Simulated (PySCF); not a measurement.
```xyz
14

C    -2.0954    0.1183   -0.6188
C    -1.2960    0.1387    0.6868
C     0.1517   -0.0354    0.4146
N     0.9933    0.9234    0.2699
C     2.2337    0.4689   -0.0187
Cl    3.5043    1.5839   -0.2474
C     2.3685   -0.8830   -0.1031
S     0.8507   -1.6294    0.1950
H    -1.7756    0.9297   -1.2672
H    -1.9473   -0.8250   -1.1396
H    -3.1545    0.2361   -0.4067
H    -1.4373    1.0963    1.1893
H    -1.6424   -0.6655    1.3383
H     3.2456   -1.4575   -0.3145
```

Geometry: GFN2-xTB, NEB image 0 of 0 to 8.

These are results of PBE0/pcSseg-1, SCF density, gas phase, non-relativistic (PySCF 2.14.0), not measurements.

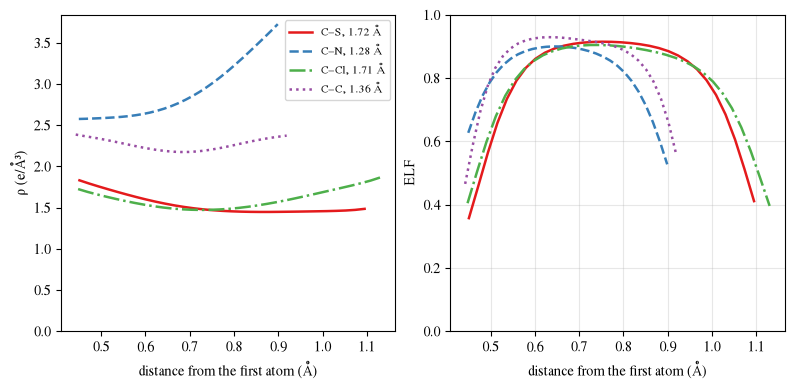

C$_{5}$H$_{6}$ClNS (SMILES CCc1nc(Cl)cs1). Electron density and ELF along straight lines between neighbouring atoms. The curves leave out the atomic cores.

What kind of bonding do the profiles show?

C–S (1.72 Å): ρ is about 1.4 e/Å³ halfway; the ELF peaks at about 0.90 between the atoms (localised, covalent bonding).
C–N (1.28 Å): ρ is about 2.7 e/Å³ halfway; the ELF peaks at about 0.90 between the atoms: a covalent bond.
C–Cl (1.71 Å): ρ at the midpoint is about 1.5 e/Å³; the ELF peaks at about 0.90 between the atoms: localised, covalent bonding.
C–C (1.36 Å): the density is about 2.2 e/Å³ at the midpoint; the ELF peaks at about 0.95 between the atoms, as expected for a covalent bond.

The PBE0/pcSseg-1 NMR shielding run behind this (14 atoms in its input) needed 49 s of wall time on one thread (processor not recorded).
